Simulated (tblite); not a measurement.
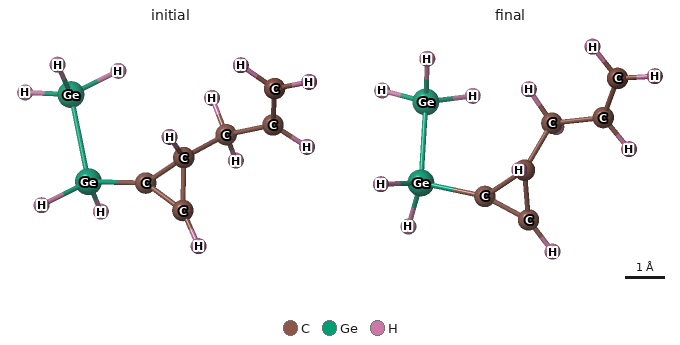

The structure of C$_{6}$H$_{12}$Ge$_{2}$ before (left) and after (right) a relaxation, at one scale.

A ball-and-stick model, seen at a tilt.

Theory: GFN2-xTB geometry optimisation, gas phase in tblite. 

### Describe what moved and what it gained.

After 195 geometry steps the energy has fallen by 32.3 kcal/mol. The largest move after the best rigid fit is that of an H atom, 1.36 Å. By element the largest moves are H 1.36 Å, C 0.80 Å, Ge 0.50 Å. Some distances before and after: C–C 1.454 → 1.308 Å, C–C 1.402 → 1.517 Å, C–C 1.392 → 1.487 Å, Ge–H 1.551 → 1.498 Å. Bond angles that change, for instance: C–C–C 62.7° → 51.6°, C–C–Ge 150.4° → 140.2°, C–C–H 120.5° → 113.3°. Among other motions, torsion angles change about C–Ge by about 60°, C–C by about 50°.

The GFN2-xTB geometry optimisation behind this (20 atoms in its input) needed 1.8 s (wall time) on one thread of Intel Xeon Platinum 8488C, with a peak memory of 0.18 GiB. The host was shared with other jobs, which can slow a run.
